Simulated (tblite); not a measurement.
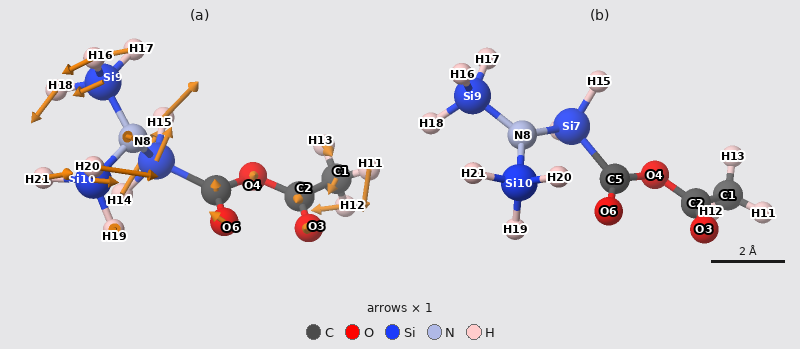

The structure of C3H11NO3Si3 before (left) and after (right) a relaxation, at one scale. The orange arrows give the displacements, at their true length.

A ball-and-stick model, seen at a tilt.

These are results of tblite 0.8.0, GFN2-xTB geometry optimisation, gas phase, not measurements. 

Q: What changed between the two?

A: The largest move after the best rigid fit is that of H14, 2.17 Å. Largest moves by element: H 2.17 Å, Si 1.04 Å, N 0.57 Å, O 0.53 Å, C 0.51 Å. Near-neighbour distances that change, for instance: Si7–N8 1.794 → 1.716 Å, C2–O3 1.266 → 1.190 Å, C5–Si7 1.845 → 1.903 Å, C5–O6 1.250 → 1.196 Å. Among the angles between lasting bonds that change: H19–Si10–H20 106.5° → 117.8°, Si7–N8–Si9 107.5° → 118.4°, Si7–N8–Si10 113.1° → 122.6°. Among other motions, groups turn about C5–Si7 by about 45°, C1–C2 by about 40°. The energy falls by 112.2 kJ/mol in 230 geometry steps.

The GFN2-xTB geometry optimisation behind this (21 atoms in its input) needed 2.7 s of wall time on one thread of Arm Neoverse V1, with a peak memory of 0.19 GiB. The host was shared with other jobs, which can slow a run.
